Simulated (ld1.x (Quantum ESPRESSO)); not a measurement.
# Ca: generating and testing an ultrasoft potential, part 2 of 2

Do these settings give a usable potential? It is generated, then checked for transferability, scattering, ghosts and hardness.

ld1.x (Quantum ESPRESSO) 7.5; LDA (PW92), scalar-relativistic. Step numbers count through all parts.

### Step 3. Testing the new file in other configurations

Ca.test.in reads:

```
 &input
   title='Ca', zed=20., rel=1, dft='PW', iswitch=2,
   config='[Ar] 3d0 4s2 4p0'
 /
 &test
   file_pseudo='Ca.UPF', nconf=10,
   configts(1)='3s2 3p6 3d0 4s2 4p0',
   configts(2)='3s2 3p6 3d0 4s1 4p0',
   configts(3)='3s2 3p6 3d0 4s0 4p0',
   configts(4)='3s2 3p6 3d0 4s1.5 4p0',
   configts(5)='3s2 3p6 3d1 4s0 4p0',
   configts(6)='3s2 3p6 3d1 4s1 4p0',
   configts(7)='3s2 3p6 3d0 4s1 4p1',
   configts(8)='3s2 3p6 3d0 4s0 4p1',
   configts(9)='3s2 3p6 3d0 4s1 4p0', lsdts(9)=1,
   configts(10)='3s2 3p6 3d0 4s1.5 4p0', lsdts(10)=1
 /
```

Launch:

```
$ ld1.x < Ca.test.in > Ca.test.out
```

Ca.test.out, the pseudopotential blocks:

```text
     ---------------------- Testing the pseudopotential ----------------------

     Ca
     scalar relativistic calculation

     atomic number is 20.00   valence charge is 10.00
     dft =PW   lsd =0 sic =0 latt =0  beta=0.20 tr2=1.0E-14
     mesh =1169 r(mesh) =  99.90979 xmin = -7.00 dx = 0.01250

     n l     nl             e AE (Ry)        e PS (Ry)    De AE-PS (Ry)
     1 0     3S   1( 2.00)       -3.44212       -3.44208       -0.00004
     2 1     3P   1( 6.00)       -2.05690       -2.05687       -0.00003
     3 2     3D   1( 0.00)       -0.15679       -0.15677       -0.00002
     2 0     4S   1( 2.00)       -0.28402       -0.28401       -0.00001
     3 1     4P   1( 0.00)       -0.10577       -0.10577        0.00000

     eps = 5.6E-15  iter =  4

     Etot =   -1357.382697 Ry,    -678.691348 Ha,  -18468.132423 eV
     Etotps =   -92.643123 Ry,     -46.321562 Ha,   -1260.473908 eV

     Ekin =      17.753599 Ry,       8.876799 Ha,     241.550016 eV
     Encl =    -143.323490 Ry,     -71.661745 Ha,   -1950.015426 eV
     Ehrt =      57.152665 Ry,      28.576333 Ha,     777.601623 eV
     Ecxc =     -29.837893 Ry,     -14.918946 Ha,    -405.965209 eV
     (Ecc =     -18.219347 Ry,      -9.109674 Ha,    -247.886848 eV)
     Epseu=       5.611996 Ry,       2.805998 Ha,      76.355089 eV

     ---------------------- End of pseudopotential test ----------------------

     ---------------------- Testing the pseudopotential ----------------------

     Ca
     scalar relativistic calculation

     atomic number is 20.00   valence charge is 10.00
     dft =PW   lsd =0 sic =0 latt =0  beta=0.20 tr2=1.0E-14
     mesh =1169 r(mesh) =  99.90979 xmin = -7.00 dx = 0.01250

     n l     nl             e AE (Ry)        e PS (Ry)    De AE-PS (Ry)
     1 0     3S   1( 2.00)       -3.95440       -3.95480        0.00040
     2 1     3P   1( 6.00)       -2.56664       -2.56648       -0.00016
     3 2     3D   1( 0.00)       -0.63118       -0.63100       -0.00019
     2 0     4S   1( 1.00)       -0.67395       -0.67407        0.00012
     3 1     4P   1( 0.00)       -0.44559       -0.44475       -0.00084

     eps = 1.4E-15  iter =  7

     Etot =   -1356.908055 Ry,    -678.454028 Ha,  -18461.674594 eV
     Etotps =   -92.168428 Ry,     -46.084214 Ha,   -1254.015342 eV
     dEtot_ae =       0.474642 Ry
     dEtot_ps =       0.474696 Ry,   Delta E=      -0.000054 Ry

     Ekin =      17.378141 Ry,       8.689071 Ha,     236.441654 eV
     Encl =    -138.174213 Ry,     -69.087107 Ha,   -1879.955945 eV
     Ehrt =      52.396543 Ry,      26.198272 Ha,     712.891289 eV
     Ecxc =     -29.509115 Ry,     -14.754558 Ha,    -401.491963 eV
     (Ecc =     -18.219347 Ry,      -9.109674 Ha,    -247.886848 eV)
     Epseu=       5.740216 Ry,       2.870108 Ha,      78.099623 eV

     ---------------------- End of pseudopotential test ----------------------

     ---------------------- Testing the pseudopotential ----------------------

     Ca
     scalar relativistic calculation

     atomic number is 20.00   valence charge is 10.00
     dft =PW   lsd =0 sic =0 latt =0  beta=0.20 tr2=1.0E-14
     mesh =1169 r(mesh) =  99.90979 xmin = -7.00 dx = 0.01250

     n l     nl             e AE (Ry)        e PS (Ry)    De AE-PS (Ry)
     1 0     3S   1( 2.00)       -4.56241       -4.56503        0.00263
     2 1     3P   1( 6.00)       -3.16937       -3.17005        0.00068
     3 2     3D   1( 0.00)       -1.18492       -1.18562        0.00069
     2 0     4S   1( 0.00)       -1.05849       -1.05935        0.00086
     3 1     4P   1( 0.00)       -0.77120       -0.76875       -0.00245

     eps = 9.9E-15  iter =  9

     Etot =   -1356.030069 Ry,    -678.015035 Ha,  -18449.728988 eV
     Etotps =   -91.290010 Ry,     -45.645005 Ha,   -1242.063857 eV
     dEtot_ae =       1.352627 Ry
     dEtot_ps =       1.353114 Ry,   Delta E=      -0.000486 Ry

     Ekin =      16.585697 Ry,       8.292849 Ha,     225.659906 eV
     Encl =    -132.032072 Ry,     -66.016036 Ha,   -1796.387851 eV
     Ehrt =      47.260991 Ry,      23.630496 Ha,     643.018545 eV
     Ecxc =     -29.159104 Ry,     -14.579552 Ha,    -396.729819 eV
     (Ecc =     -18.219347 Ry,      -9.109674 Ha,    -247.886848 eV)
     Epseu=       6.054478 Ry,       3.027239 Ha,      82.375363 eV

     ---------------------- End of pseudopotential test ----------------------

     ---------------------- Testing the pseudopotential ----------------------

     Ca
     scalar relativistic calculation

     atomic number is 20.00   valence charge is 10.00
     dft =PW   lsd =0 sic =0 latt =0  beta=0.20 tr2=1.0E-14
     mesh =1169 r(mesh) =  99.90979 xmin = -7.00 dx = 0.01250

     n l     nl             e AE (Ry)        e PS (Ry)    De AE-PS (Ry)
     1 0     3S   1( 2.00)       -3.68462       -3.68469        0.00007
     2 1     3P   1( 6.00)       -2.29839       -2.29827       -0.00013
     3 2     3D   1( 0.00)       -0.38161       -0.38148       -0.00013
     2 0     4S   1( 1.50)       -0.47249       -0.47251        0.00002
     3 1     4P   1( 0.00)       -0.26836       -0.26809       -0.00028

     eps = 2.0E-16  iter =  7

     Etot =   -1357.194233 Ry,    -678.597117 Ha,  -18465.568244 eV
     Etotps =   -92.454648 Ry,     -46.227324 Ha,   -1257.909563 eV
     dEtot_ae =       0.188464 Ry
     dEtot_ps =       0.188476 Ry,   Delta E=      -0.000012 Ry

     Ekin =      17.610199 Ry,       8.805100 Ha,     239.598968 eV
     Encl =    -140.888687 Ry,     -70.444343 Ha,   -1916.888239 eV
     Ehrt =      54.844817 Ry,      27.422408 Ha,     746.201744 eV
     Ecxc =     -29.680078 Ry,     -14.840039 Ha,    -403.818039 eV
     (Ecc =     -18.219347 Ry,      -9.109674 Ha,    -247.886848 eV)
     Epseu=       5.659102 Ry,       2.829551 Ha,      76.996004 eV

     ---------------------- End of pseudopotential test ----------------------

     ---------------------- Testing the pseudopotential ----------------------

     Ca
     scalar relativistic calculation

     atomic number is 20.00   valence charge is 10.00
     dft =PW   lsd =0 sic =0 latt =0  beta=0.20 tr2=1.0E-14
     mesh =1169 r(mesh) =  99.90979 xmin = -7.00 dx = 0.01250

     n l     nl             e AE (Ry)        e PS (Ry)    De AE-PS (Ry)
     1 0     3S   1( 2.00)       -3.66450       -3.67038        0.00588  !
     2 1     3P   1( 6.00)       -2.29192       -2.29569        0.00377
     3 2     3D   1( 1.00)       -0.43066       -0.43202        0.00136
     2 0     4S   1( 0.00)       -0.57103       -0.57109        0.00006
     3 1     4P   1( 0.00)       -0.36568       -0.36410       -0.00158

     eps = 5.8E-15  iter = 10

     Etot =   -1356.810121 Ry,    -678.405060 Ha,  -18460.342131 eV
     Etotps =   -92.071187 Ry,     -46.035594 Ha,   -1252.692319 eV
     dEtot_ae =       0.572576 Ry
     dEtot_ps =       0.571936 Ry,   Delta E=       0.000640 Ry

     Ekin =      16.035002 Ry,       8.017501 Ha,     218.167311 eV
     Encl =    -141.381236 Ry,     -70.690618 Ha,   -1923.589713 eV
     Ehrt =      54.857646 Ry,      27.428823 Ha,     746.376297 eV
     Ecxc =     -29.833980 Ry,     -14.916990 Ha,    -405.911974 eV
     (Ecc =     -18.219347 Ry,      -9.109674 Ha,    -247.886848 eV)
     Epseu=       8.251381 Ry,       4.125691 Ha,     112.265761 eV

     ---------------------- End of pseudopotential test ----------------------

     ---------------------- Testing the pseudopotential ----------------------

     Ca
     scalar relativistic calculation

     atomic number is 20.00   valence charge is 10.00
     dft =PW   lsd =0 sic =0 latt =0  beta=0.20 tr2=1.0E-14
     mesh =1169 r(mesh) =  99.90979 xmin = -7.00 dx = 0.01250

     n l     nl             e AE (Ry)        e PS (Ry)    De AE-PS (Ry)
     1 0     3S   1( 2.00)       -3.26701       -3.27119        0.00418
     2 1     3P   1( 6.00)       -1.89236       -1.89503        0.00267
     3 2     3D   1( 1.00)       -0.06288       -0.06342        0.00053
     2 0     4S   1( 1.00)       -0.25011       -0.24980       -0.00031
     3 1     4P   1( 0.00)       -0.09294       -0.09227       -0.00067

     eps = 6.9E-15  iter = 25

     Etot =   -1357.218220 Ry,    -678.609110 Ha,  -18465.894603 eV
     Etotps =   -92.479248 Ry,     -46.239624 Ha,   -1258.244268 eV
     dEtot_ae =       0.164477 Ry
     dEtot_ps =       0.163876 Ry,   Delta E=       0.000601 Ry

     Ekin =      16.722037 Ry,       8.361019 Ha,     227.514910 eV
     Encl =    -145.283587 Ry,     -72.641794 Ha,   -1976.683902 eV
     Ehrt =      58.630502 Ry,      29.315251 Ha,     797.708624 eV
     Ecxc =     -30.014119 Ry,     -15.007060 Ha,    -408.362898 eV
     (Ecc =     -18.219347 Ry,      -9.109674 Ha,    -247.886848 eV)
     Epseu=       7.465919 Ry,       3.732959 Ha,     101.578998 eV

     ---------------------- End of pseudopotential test ----------------------

     ---------------------- Testing the pseudopotential ----------------------

     Ca
     scalar relativistic calculation

     atomic number is 20.00   valence charge is 10.00
     dft =PW   lsd =0 sic =0 latt =0  beta=0.20 tr2=1.0E-14
     mesh =1169 r(mesh) =  99.90979 xmin = -7.00 dx = 0.01250

     n l     nl             e AE (Ry)        e PS (Ry)    De AE-PS (Ry)
     1 0     3S   1( 2.00)       -3.54247       -3.55591        0.01343  !
     2 1     3P   1( 6.00)       -2.15577       -2.16511        0.00934  !
     3 2     3D   1( 0.00)       -0.23784       -0.24287        0.00503  !
     2 0     4S   1( 1.00)       -0.33399       -0.33707        0.00308
     3 1     4P   1( 1.00)       -0.14600       -0.14441       -0.00159

     eps = 1.7E-15  iter =  9

     Etot =   -1357.199760 Ry,    -678.599880 Ha,  -18465.643444 eV
     Etotps =   -92.458073 Ry,     -46.229037 Ha,   -1257.956169 eV
     dEtot_ae =       0.182937 Ry
     dEtot_ps =       0.185050 Ry,   Delta E=      -0.002114 Ry

     Ekin =      18.376577 Ry,       9.188289 Ha,     250.026069 eV
     Encl =    -142.210328 Ry,     -71.105164 Ha,   -1934.870081 eV
     Ehrt =      56.171135 Ry,      28.085567 Ha,     764.247225 eV
     Ecxc =     -29.679201 Ry,     -14.839601 Ha,    -403.806103 eV
     (Ecc =     -18.219347 Ry,      -9.109674 Ha,    -247.886848 eV)
     Epseu=       4.883744 Ry,       2.441872 Ha,      66.446721 eV

     ---------------------- End of pseudopotential test ----------------------

     ---------------------- Testing the pseudopotential ----------------------

     Ca
     scalar relativistic calculation

     atomic number is 20.00   valence charge is 10.00
     dft =PW   lsd =0 sic =0 latt =0  beta=0.20 tr2=1.0E-14
     mesh =1169 r(mesh) =  99.90979 xmin = -7.00 dx = 0.01250

     n l     nl             e AE (Ry)        e PS (Ry)    De AE-PS (Ry)
     1 0     3S   1( 2.00)       -4.04530       -4.07299        0.02770  !
     2 1     3P   1( 6.00)       -2.65566       -2.67564        0.01997  !
     3 2     3D   1( 0.00)       -0.70565       -0.71863        0.01299  !
     2 0     4S   1( 0.00)       -0.71777       -0.72508        0.00731  !
     3 1     4P   1( 1.00)       -0.48689       -0.48120       -0.00569  !

     eps = 9.9E-15  iter = 11

     Etot =   -1356.678720 Ry,    -678.339360 Ha,  -18458.554326 eV
     Etotps =   -91.932049 Ry,     -45.966025 Ha,   -1250.799250 eV
     dEtot_ae =       0.703977 Ry
     dEtot_ps =       0.711074 Ry,   Delta E=      -0.007097 Ry

     Ekin =      18.372957 Ry,       9.186479 Ha,     249.976821 eV
     Encl =    -137.038386 Ry,     -68.519193 Ha,   -1864.502232 eV
     Ehrt =      51.470212 Ry,      25.735106 Ha,     700.287903 eV
     Ecxc =     -29.302639 Ry,     -14.651319 Ha,    -398.682709 eV
     (Ecc =     -18.219347 Ry,      -9.109674 Ha,    -247.886848 eV)
     Epseu=       4.565807 Ry,       2.282903 Ha,      62.120967 eV

     ---------------------- End of pseudopotential test ----------------------

     ---------------------- Testing the pseudopotential ----------------------

     Ca
     scalar relativistic calculation

     atomic number is 20.00   valence charge is 10.00
     dft =PW   lsd =1 sic =0 latt =0  beta=0.20 tr2=1.0E-14
     mesh =1169 r(mesh) =  99.90979 xmin = -7.00 dx = 0.01250

     n l     nl             e AE (Ry)        e PS (Ry)    De AE-PS (Ry)
     1 0     3S   1( 1.00)       -3.95428       -3.95401       -0.00027
     2 1     3P   1( 3.00)       -2.56770       -2.56686       -0.00085
     3 2     3D   1( 0.00)       -0.64132       -0.64076       -0.00056
     2 0     4S   1( 1.00)       -0.69798       -0.69813        0.00015
     3 1     4P   1( 0.00)       -0.46561       -0.46428       -0.00133
     1 0     3S   2( 1.00)       -3.94718       -3.94807        0.00089
     2 1     3P   2( 3.00)       -2.55810       -2.55851        0.00041
     3 2     3D   2( 0.00)       -0.61056       -0.61070        0.00014
     2 0     4S   2( 0.00)       -0.62966       -0.62967        0.00001
     3 1     4P   2( 0.00)       -0.40570       -0.40547       -0.00023

     eps = 6.7E-15  iter =  7

     Etot =   -1356.923971 Ry,    -678.461986 Ha,  -18461.891145 eV
     Etotps =   -92.184380 Ry,     -46.092190 Ha,   -1254.232388 eV
     dEtot_ae =       0.458725 Ry
     dEtot_ps =       0.458743 Ry,   Delta E=      -0.000018 Ry

     Ekin =      17.390072 Ry,       8.695036 Ha,     236.603987 eV
     Encl =    -138.213424 Ry,     -69.106712 Ha,   -1880.489437 eV
     Ehrt =      52.427455 Ry,      26.213728 Ha,     713.311869 eV
     Ecxc =     -29.529197 Ry,     -14.764598 Ha,    -401.765188 eV
     (Ecc =     -18.219347 Ry,      -9.109674 Ha,    -247.886848 eV)
     Epseu=       5.740713 Ry,       2.870357 Ha,      78.106382 eV

     ---------------------- End of pseudopotential test ----------------------

     ---------------------- Testing the pseudopotential ----------------------

     Ca
     scalar relativistic calculation

     atomic number is 20.00   valence charge is 10.00
     dft =PW   lsd =1 sic =0 latt =0  beta=0.20 tr2=1.0E-14
     mesh =1169 r(mesh) =  99.90979 xmin = -7.00 dx = 0.01250

     n l     nl             e AE (Ry)        e PS (Ry)    De AE-PS (Ry)
     1 0     3S   1( 1.00)       -3.68535       -3.68516       -0.00019
     2 1     3P   1( 3.00)       -2.29962       -2.29922       -0.00040
     3 2     3D   1( 0.00)       -0.38716       -0.38690       -0.00026
     2 0     4S   1( 1.00)       -0.48364       -0.48367        0.00004
     3 1     4P   1( 0.00)       -0.27725       -0.27683       -0.00042
     1 0     3S   2( 1.00)       -3.68224       -3.68255        0.00031
     2 1     3P   2( 3.00)       -2.29551       -2.29564        0.00013
     3 2     3D   2( 0.00)       -0.37413       -0.37413       -0.00000
     2 0     4S   2( 0.50)       -0.45881       -0.45881       -0.00000
     3 1     4P   2( 0.00)       -0.25740       -0.25727       -0.00013

     eps = 1.9E-15  iter =  7

     Etot =   -1357.197316 Ry,    -678.598658 Ha,  -18465.610191 eV
     Etotps =   -92.457736 Ry,     -46.228868 Ha,   -1257.951584 eV
     dEtot_ae =       0.185381 Ry
     dEtot_ps =       0.185387 Ry,   Delta E=      -0.000007 Ry

     Ekin =      17.612741 Ry,       8.806370 Ha,     239.633548 eV
     Encl =    -140.897312 Ry,     -70.448656 Ha,   -1917.005589 eV
     Ehrt =      54.851960 Ry,      27.425980 Ha,     746.298930 eV
     Ecxc =     -29.684066 Ry,     -14.842033 Ha,    -403.872295 eV
     (Ecc =     -18.219347 Ry,      -9.109674 Ha,    -247.886848 eV)
     Epseu=       5.658942 Ry,       2.829471 Ha,      76.993822 eV

     ---------------------- End of pseudopotential test ----------------------
```

The tests as a table, with energies relative to 3s2 3p6 3d0 4s2 4p0. Spin-polarised rows fill open shells by Hund's rule and count from the unpolarised reference.

| valence configuration | charge | ΔE all-electron (eV) | error AE − PS (meV) |
| --- | --- | --- | --- |
| 3s2 3p6 3d0 4s1 4p0 | +1 | 6.458 | -0.7 |
| 3s2 3p6 3d0 4s0 4p0 | +2 | 18.403 | -6.6 |
| 3s2 3p6 3d0 4s1.5 4p0 | +0.5 | 2.564 | -0.2 |
| 3s2 3p6 3d1 4s0 4p0 | +1 | 7.790 | +8.7 |
| 3s2 3p6 3d1 4s1 4p0 | 0 | 2.238 | +8.2 |
| 3s2 3p6 3d0 4s1 4p1 | 0 | 2.489 | -29 |
| 3s2 3p6 3d0 4s0 4p1 | +1 | 9.578 | -97 |
| 3s2 3p6 3d0 4s1 4p0 (spin-polarised) | +1 | 6.241 | -0.2 |
| 3s2 3p6 3d0 4s1.5 4p0 (spin-polarised) | +0.5 | 2.522 | -0.1 |

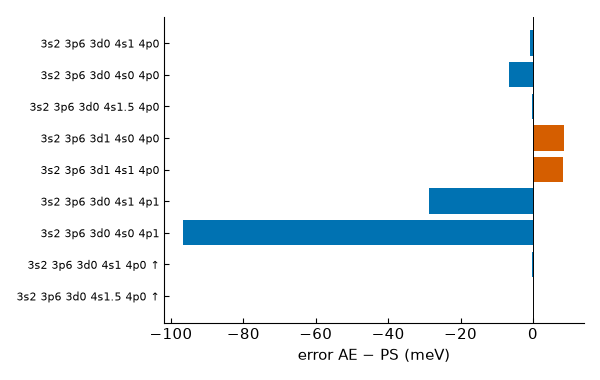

Error of the potential in each test configuration; ↑ marks spin-polarised tests.

### Step 4. Scattering by logarithmic derivatives

Taken from the files of the generation run. The phase is arctan(r·u′/u) with u = r·R, unwrapped, with energies in Ry. A pole is an energy at which the radial function vanishes at the test radius. The pseudo phase is shifted by a multiple of π to meet the all-electron one at the reference energy. Levels narrower than the energy grid can be missing from the poles. Left out: p, where the overlap operator is not positive , so their phases aren't trusted. The last column is the largest difference on the grid between −1 and +1 Ry.

| channel | radius (bohr) | reference (Ry) | poles AE | poles PS | window around the reference with phases within 0.05 rad (Ry) | largest difference near zero (rad) |
| --- | --- | --- | --- | --- | --- | --- |
| s | 3.11 | -0.28 | -3.42, 1.51 | -3.42, 1.52 | below 3.8 | 0.000 |
| d | 3.11 | -0.16 | 0.11, 3.37 | 0.11, 2.27 | below 1.2 | 0.010 |

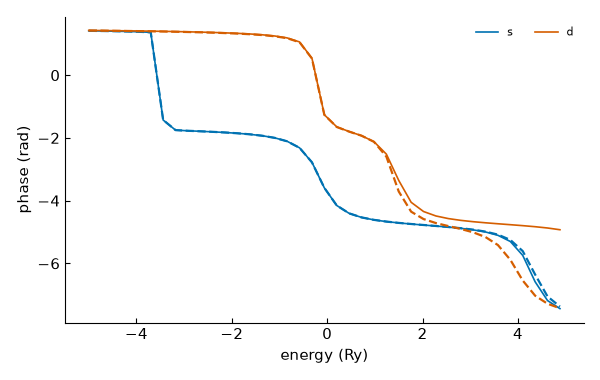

All-electron (solid) and pseudo (dashed) phases against energy.

### Step 5. Cutoff and ghost test in a Bessel basis

This step uses the generator's waves and projectors in a separate script. Basis: spherical Bessel functions vanishing at 20 bohr, q² up to the cutoff; potential fixed at the reference.

No cutoffs are read. The overlap operator is not positive in p (lowest eigenvalue -0.394), so the test is not defined there. The ghost test is not conclusive.

### Step 6. Results

This closing draws on all 2 parts.

| quantity | value |
| --- | --- |
| cutoffs | not determined |
| bound ghosts | not determined |
| largest test error (AE − PS), unpolarised tests | -97 meV, for 3s2 3p6 3d0 4s0 4p1 |
| largest phase difference near zero energy, channels read | 0.010 rad |
| lowest eigenvalue of the overlap (Bessel basis) | -0.394 (p) |
| density cutoff estimated by the generator | 130 Ry |

**Reading.** The overlap operator is not positive definite in p, so a plane-wave run would break down once the basis is large enough. By total energies transferability is fair: the largest error is 97 meV on 9.6 eV, for 3s2 3p6 3d0 4s0 4p1. No cutoffs are read. Ghosts could not be judged. Near zero energy the phases of the channels with partial waves that could be evaluated agree within 0.010 rad.

Run time: the run behind this needed 4 s on one thread of Intel Xeon Platinum 8259CL. The machine was shared, so the time is rough.
